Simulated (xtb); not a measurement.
## Molecular dynamics of CH6BFSi (charge −1) (part 1 of 2)

System: CH6BFSi, charge −1, multiplicity 2.
Method: GFN1-xTB (xtb 6.7.1).

The dynamics carries a metadynamics bias. The geometry was optimised with GFN2-xTB.

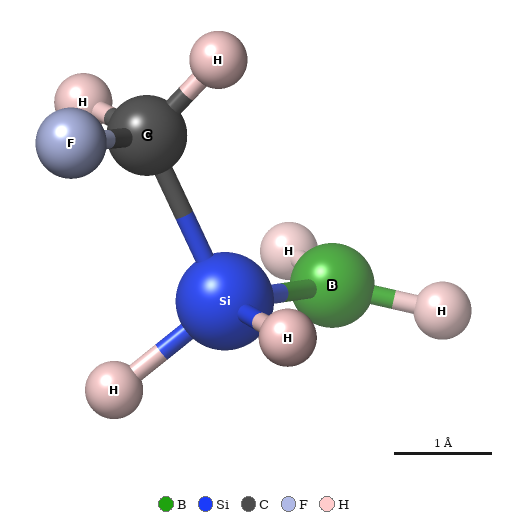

Fig. 1: The structure as given in the input (ball-and-stick view, seen at a tilt). Bond lengths as drawn: B–H 1.17 Å, B–Si 1.96 Å, C–F 1.38 Å, C–H 1.09 Å, C–Si 1.93 Å and H–Si 1.47 Å.

Input file (struc.xyz):
```
10

B     -1.69258     0.67473    -0.28277
Si    -0.22236    -0.61078    -0.40789
C      1.31658     0.09350     0.52866
F      2.37506    -0.78717     0.45087
H     -2.20340     1.12227    -1.23448
H     -2.11177     1.02796     0.75127
H      0.30163    -0.94433    -1.74264
H     -0.47802    -1.90988     0.23922
H      1.67443     1.03724     0.10640
H      1.12333     0.24526     1.59426
```

File input.inp:
```
$md
   temp=100
   time=0.5
   step=1
   dump=25
   hmass=1
   shake=0
   nvt=false
$metadyn
   kpush=0.1
   alp=0.6
$wall
   potential=logfermi
   sphere: 9.3, all
$end
```

Launch command:
```bash
xtb --etemp 50 --input input.inp -c -1 --uhf 1 --metadyn 10 --gfn 1 -- struc.xyz | tee xtb.out
```

Output:
```
* xtb version 6.7.1
   ID    Z sym.   atoms
    1    5 B      1
    2   14 Si     2
    3    6 C      3
    4    9 F      4
    5    1 H      5-10
spherical wallpotential with radius    4.9213485 Å

           -------------------------------------------------
          |                Calculation Setup                |
           -------------------------------------------------

          program call               : xtb --etemp 50 --input input.inp -c -1 --uhf 1 --metadyn 10 --gfn 1 -- struc.xyz
          coordinate file            : struc.xyz
          omp threads                :                     1

           -------------------------------------------------
          |                 G F N 1 - x T B                 |
           -------------------------------------------------

      * Hamiltonian:
        H0-scaling (s, p, d)           1.850000    2.250000    2.000000
        zeta-weighting                 0.000000
      * Dispersion:
        s8                             2.400000
        a1                             0.630000
        a2                             5.000000
        s9                             0.000000
      * Repulsion:
        kExp                           1.500000
        rExp                           1.000000
      * Coulomb:
        alpha                          2.000000
        third order                    atomic
        anisotropic                    false
      * Halogen bond correction:
        rad-scale                      1.300000
        damping                        0.440000

          ...................................................
          :                      SETUP                      :
          :.................................................:
          :  # basis functions                  34          :
          :  # atomic orbitals                  33          :
          :  # shells                           21          :
          :  # electrons                        25          :
          :  # halogen bonds                     0          :
          :  max. iterations                   250          :
          :  Hamiltonian                  GFN1-xTB          :
          :  restarted?                      false          :
          :  GBSA solvation                  false          :
          :  PC potential                    false          :
          :  electronic temp.           50.0000000     K    :
          :  accuracy                    1.0000000          :
          :  -> integral cutoff          0.2500000E+02      :
          :  -> integral neglect         0.1000000E-07      :
          :  -> SCF convergence          0.1000000E-05 Eh   :
          :  -> wf. convergence          0.2000000E-04 e    :
          :  Broyden damping             0.4000000          :
          :  net charge                         -1          :
          :  unpaired electrons                  1          :
          ...................................................

 iter      E             dE          RMSdq      gap      omega  full diag
   1    -13.9437728 -0.139438E+02  0.794E+00    3.92       0.0  T
   2    -14.0026120 -0.588392E-01  0.463E+00    3.36       1.0  T
   3    -14.0036989 -0.108689E-02  0.836E-01    3.19       1.0  T
   4    -14.0040229 -0.323970E-03  0.148E-01    3.22       1.0  T
   5    -14.0040555 -0.326480E-04  0.555E-02    3.21       1.0  T
   6    -14.0040596 -0.410564E-05  0.247E-02    3.21       1.3  T
   7    -14.0040608 -0.111617E-05  0.698E-03    3.20       4.5  T
   8    -14.0040608 -0.788377E-07  0.168E-03    3.20      18.8  T
   9    -14.0040608 -0.909042E-09  0.470E-04    3.20      67.3  T
  10    -14.0040608 -0.131187E-08  0.518E-05    3.20     610.0  T
  11    -14.0040608 -0.112159E-10  0.119E-05    3.20    2660.9  T

   *** convergence criteria satisfied after 11 iterations ***

         #    Occupation            Energy/Eh            Energy/eV
      -------------------------------------------------------------
         1        2.0000           -0.6599147             -17.9572
       ...           ...                  ...                  ...
         7        2.0000           -0.3427375              -9.3264
         8        2.0000           -0.3143884              -8.5549
         9        2.0000           -0.2877254              -7.8294
        10        2.0000           -0.2635335              -7.1711
        11        2.0000           -0.2518530              -6.8533
        12        2.0000           -0.2250295              -6.1234
        13        1.0000           -0.1088148              -2.9610 (HOMO)
        14                          0.0088984               0.2421 (LUMO)
        15                          0.0319360               0.8690
        16                          0.0398430               1.0842
        17                          0.0689358               1.8758
        18                          0.0874179               2.3788
       ...                                ...                  ...
        33                          1.5957907              43.4237
      -------------------------------------------------------------
                  HL-Gap            0.1177132 Eh            3.2031 eV
             Fermi-level           -0.1084402 Eh           -2.9508 eV

 SCC (total)                   0 d,  0 h,  0 min,  0.007 sec
 SCC setup                      ...        0 min,  0.000 sec (  1.456%)
 Dispersion                     ...        0 min,  0.000 sec (  0.496%)
 classical contributions        ...        0 min,  0.000 sec (  0.215%)
 integral evaluation            ...        0 min,  0.002 sec ( 23.413%)
 iterations                     ...        0 min,  0.002 sec ( 28.592%)
 molecular gradient             ...        0 min,  0.003 sec ( 44.194%)
 printout                       ...        0 min,  0.000 sec (  1.518%)

         :::::::::::::::::::::::::::::::::::::::::::::::::::::
         ::                     SUMMARY                     ::
         :::::::::::::::::::::::::::::::::::::::::::::::::::::
         :: total energy             -13.900973592769 Eh    ::
         :: gradient norm              0.061046033098 Eh/a0 ::
         :: HOMO-LUMO gap              3.203139941061 eV    ::
         ::.................................................::
         :: SCC energy               -14.004060844982 Eh    ::
         :: -> electrostatic           0.113067901082 Eh    ::
         :: repulsion energy           0.105766173376 Eh    ::
         :: dispersion energy         -0.002678921162 Eh    ::
         :: halogen bond corr.         0.000000000000 Eh    ::
         :: add. restraining           0.000000000000 Eh    ::
         :: total charge              -1.000000000000 e     ::
         :::::::::::::::::::::::::::::::::::::::::::::::::::::

           -------------------------------------------------
          |                Property Printout                |
           -------------------------------------------------

    * Orbital Energies and Occupations

         #    Occupation            Energy/Eh            Energy/eV
      -------------------------------------------------------------
         1        2.0000           -0.6599147             -17.9572
         2        2.0000           -0.4623456             -12.5811
         3        2.0000           -0.4220091             -11.4835
         4        2.0000           -0.3972146             -10.8088
         5        2.0000           -0.3914340             -10.6515
         6        2.0000           -0.3626551              -9.8683
         7        2.0000           -0.3427375              -9.3264
         8        2.0000           -0.3143884              -8.5549
         9        2.0000           -0.2877254              -7.8294
        10        2.0000           -0.2635335              -7.1711
        11        2.0000           -0.2518530              -6.8533
        12        2.0000           -0.2250295              -6.1234
        13        1.0000           -0.1088148              -2.9610 (HOMO)
        14                          0.0088984               0.2421 (LUMO)
        15                          0.0319360               0.8690
        16                          0.0398430               1.0842
        17                          0.0689358               1.8758
        18                          0.0874179               2.3788
        19                          0.1176185               3.2006
        20                          0.1217368               3.3126
        21                          0.1342459               3.6530
        22                          0.1426527               3.8818
        23                          0.1540676               4.1924
        24                          0.1941188               5.2822
       ...                                ...                  ...
        33                          1.5957907              43.4237
      -------------------------------------------------------------
                  HL-Gap            0.1177132 Eh            3.2031 eV
             Fermi-level           -0.1084402 Eh           -2.9508 eV

  Mulliken/CM5 charges         n(s)   n(p)   n(d)
     1B    -0.26433 -0.50652   0.968  2.297  0.000
     2Si   -0.15262 -0.34115   1.274  2.275  0.603
     3C     0.12406  0.07652   1.031  2.845  0.000
     4F    -0.32913 -0.35532   1.830  5.499  0.000
     5H    -0.09394  0.01566   1.094  0.000  0.000
     6H    -0.09049  0.01889   1.090  0.000  0.000
     7H    -0.08862 -0.00398   1.089  0.000  0.000
     8H    -0.09396 -0.00951   1.094  0.000  0.000
     9H    -0.00745  0.05068   1.007  0.000  0.000
    10H    -0.00352  0.05474   1.004  0.000  0.000

Wiberg/Mayer (AO) data.
largest (>0.10) Wiberg bond orders for each atom

 ---------------------------------------------------------------------------
     #   Z sym  total        # sym  WBO       # sym  WBO       # sym  WBO
 ---------------------------------------------------------------------------
     1   5 B    3.384 --     2 Si   1.452     5 H    0.920     6 H    0.912
     2  14 Si   4.527 --     1 B    1.452     7 H    0.948     8 H    0.940
                             3 C    0.936
     3   6 C    3.766 --    10 H    0.957     9 H    0.957     2 Si   0.936
                             4 F    0.859
     4   9 F    0.968 --     3 C    0.859
     5   1 H    0.993 --     1 B    0.920
     6   1 H    0.993 --     1 B    0.912
     7   1 H    0.990 --     2 Si   0.948
     8   1 H    0.990 --     2 Si   0.940
     9   1 H    1.033 --     3 C    0.957
    10   1 H    1.025 --     3 C    0.957
 ---------------------------------------------------------------------------

Topologies differ in total number of bonds
Writing topology from bond orders to xtbtopo.mol

 dipole moment from electron density (au)
     X       Y       Z
   1.0633   0.3889   0.6376  total (Debye):    3.303

           -------------------------------------------------
          | TOTAL ENERGY              -13.900973592769 Eh   |
          | GRADIENT NORM               0.061046033098 Eh/α |
          | HOMO-LUMO GAP               3.203139941061 eV   |
           -------------------------------------------------
           -------------------------------------------------
          |                  Meta Dynamics                  |
           -------------------------------------------------
 trajectories on xtb.trj or xtb.trj.<n>

 MD time /ps        :    0.50
 dt /fs             :    1.00
 SCC accuracy       :    2.00
 temperature /K     :  100.00
 max steps          :   500
 block length (av.) :  5000
 dumpstep(trj) /fs  :   25.00    25
 dumpstep(coords)/fs: 1000.00  1000
 H atoms mass (amu) :     1
 # deg. of freedom  :    30
 SHAKE off
 --- metadynamics parameter ---
 kpush  :    0.100
 alpha  :    0.600
 update :      10
         time (ps)    <Epot>      Ekin   <T>   T     Etot       error
      0    0.00      0.00000   0.0266    0.    0.   -13.87287   -0.0015
    200    0.20    -13.80328   0.0426  798.  897.   -13.82959   -0.0048
    400    0.40    -13.83476   0.0342  801.  720.   -13.82961   -0.0017
 average properties
 Epot               :  -13.841677574281054
 Epot (accurate SCC):  -13.869440772058701
 Ekin               :   3.8654492662199023E-002
 Etot               :  -13.803023081618855
 T                  :   813.74232561408405
 normal exit of md()

------------------------------------------------------------------------
------------------------------------------------------------------------
 total:
 *  cpu-time:     0 d,  0 h,  0 min,  2.905 sec
 * ratio c/w:     1.000 speedup
 SCF:
 *  cpu-time:     0 d,  0 h,  0 min,  0.007 sec
 * ratio c/w:     1.000 speedup
 MD:
 *  cpu-time:     0 d,  0 h,  0 min,  2.893 sec
 * ratio c/w:     1.000 speedup
```

Standard error:
```
normal termination of xtb
```
